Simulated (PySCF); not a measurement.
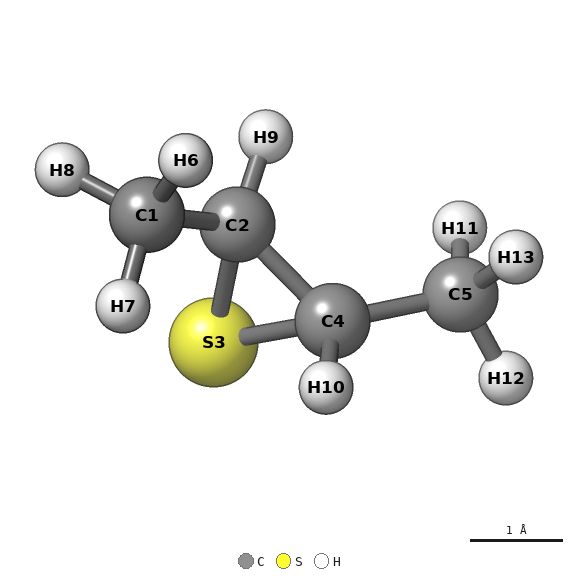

Orthographic view with a scale bar. Computed geometry: PBE0-D3(BJ)/def2-SVP optimisation. No frequency run is at hand to confirm it as a minimum.

Write Cartesian coordinates in Å in the frame of the picture: x to the right, y up, z towards the viewer, origin at the mean of the atomic positions.

```xyz
13
C4H8S
C   -1.62   0.53   0.95
C   -0.63   0.42  -0.17
S   -0.89  -0.87  -1.43
C    0.41  -0.63  -0.18
C    1.81  -0.34  -0.65
H   -1.20   1.12   1.78
H   -1.88  -0.47   1.34
H   -2.54   1.02   0.62
H   -0.32   1.38  -0.61
H    0.34  -1.36   0.64
H    1.80   0.39  -1.47
H    2.30  -1.26  -1.01
H    2.41   0.07   0.18
```

Timing: the PBE0-D3(BJ)/def2-SVP geometry optimisation behind this (13 atoms in its input) took 26 s of wall time on one thread (processor not recorded).
